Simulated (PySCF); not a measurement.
C$_{5}$H$_{10}$N$_{2}$OSi (SMILES CCN([SiH2]C#N)C(C)=O)

```json
{"atom": "C", "x (Å)": "1.8816", "y (Å)": "-0.0251", "z (Å)": "0.9323"}
{"atom": "C", "x (Å)": "1.2779", "y (Å)": "-0.4533", "z (Å)": "-0.4029"}
{"atom": "N", "x (Å)": "-0.0659", "y (Å)": "0.0416", "z (Å)": "-0.5568"}
{"atom": "Si", "x (Å)": "-0.5914", "y (Å)": "1.6382", "z (Å)": "-1.1228"}
{"atom": "C", "x (Å)": "-1.2606", "y (Å)": "2.5977", "z (Å)": "0.3288"}
{"atom": "N", "x (Å)": "-1.6404", "y (Å)": "3.2001", "z (Å)": "1.2250"}
{"atom": "C", "x (Å)": "-1.1871", "y (Å)": "-0.5875", "z (Å)": "-0.1922"}
{"atom": "C", "x (Å)": "-1.1744", "y (Å)": "-1.9845", "z (Å)": "0.3487"}
{"atom": "O", "x (Å)": "-2.2206", "y (Å)": "0.0613", "z (Å)": "-0.3563"}
{"atom": "H", "x (Å)": "1.8960", "y (Å)": "1.0603", "z (Å)": "1.0005"}
{"atom": "H", "x (Å)": "2.8985", "y (Å)": "-0.3985", "z (Å)": "1.0197"}
{"atom": "H", "x (Å)": "1.2932", "y (Å)": "-0.4098", "z (Å)": "1.7621"}
{"atom": "H", "x (Å)": "1.8773", "y (Å)": "-0.0460", "z (Å)": "-1.2206"}
{"atom": "H", "x (Å)": "1.2806", "y (Å)": "-1.5433", "z (Å)": "-0.4889"}
{"atom": "H", "x (Å)": "0.7040", "y (Å)": "2.2662", "z (Å)": "-1.4329"}
{"atom": "H", "x (Å)": "-1.4549", "y (Å)": "1.5814", "z (Å)": "-2.2873"}
{"atom": "H", "x (Å)": "-0.7975", "y (Å)": "-2.6731", "z (Å)": "-0.4064"}
{"atom": "H", "x (Å)": "-0.5369", "y (Å)": "-2.0488", "z (Å)": "1.2278"}
{"atom": "H", "x (Å)": "-2.1891", "y (Å)": "-2.2677", "z (Å)": "0.6148"}
```

Geometry: GFN2-xTB.

These are results of PySCF, PBE0/pcSseg-1, SCF density, gas phase, non-relativistic, not measurements.

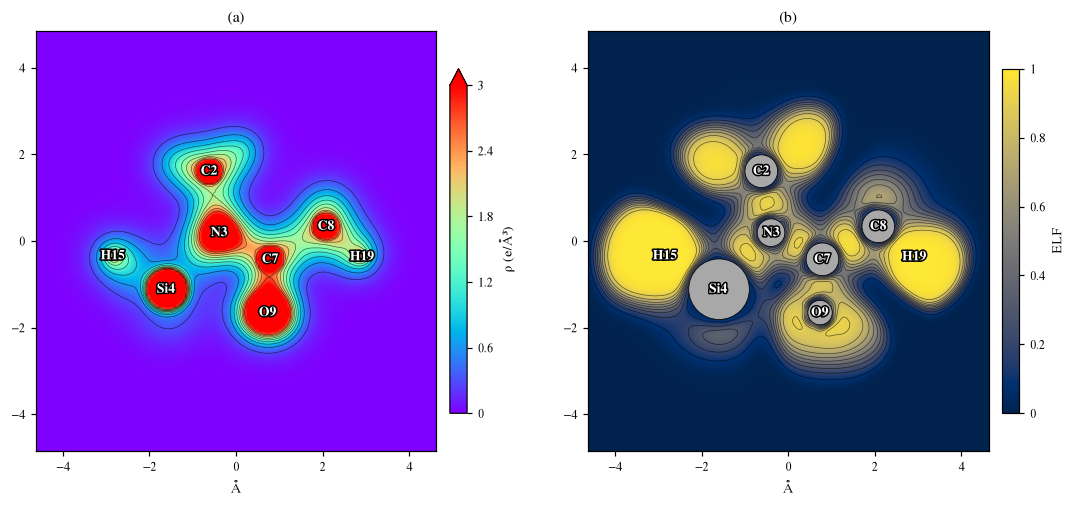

Figure 1. (a) total electron density; (b) electron localisation function on the plane of atoms Si4, N3 and C7. Grey discs cover the atomic cores in the ELF map.

Q: What does the map show?

A:
- The section cuts through C, N, Si, O and H sites.
- C–O (1.23 Å): ρ at the midpoint is about 3.1 e/Å³; the ELF peaks at about 0.85 between the atoms: a short, strongly polar bond.
- C–C (1.50 Å): the density is about 1.8 e/Å³ at the midpoint; the ELF peaks at about 0.95 between the atoms, as expected for localised, covalent bonding.
- Si–N (1.77 Å): ρ at the midpoint is about 1 e/Å³; the ELF peaks at about 0.95 between the atoms: a shared but strongly polarised pair.
- C–H (1.09 Å): ρ at the midpoint is about 2 e/Å³; the ELF climbs to about 1 towards the hydrogen, as it does in any bond to H (a covalent bond by its length).
- Si–H (1.47 Å): ρ is about 0.81 e/Å³ halfway; the ELF climbs to about 1 towards the hydrogen.
- The ELF also peaks beside O9, away from the bonds: lone-pair regions.

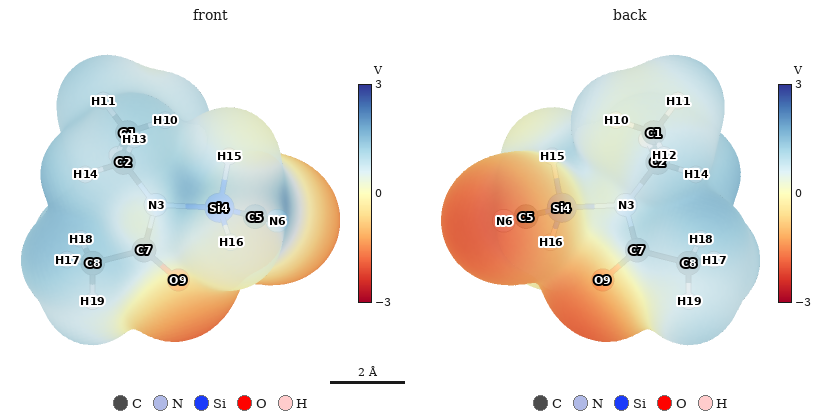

Figure 2. The electrostatic potential painted on the density surface at 0.002 e/bohr³, seen from the front and from behind; the colour scale runs from red (negative) to blue (positive).

Q: Where is the surface potential most negative and most positive?

A: The most negative region (about −2.0 V) lies over N6, the most positive (about +1.5 V) over Si4. N6 is a likely acceptor of a hydrogen bond.

Time and hardware: the PBE0/pcSseg-1 NMR shielding run behind this (19 atoms in its input) took 93 s on one thread of Arm Neoverse N1, with a peak memory of 1 GiB. The host was shared with other jobs, which can slow a run.
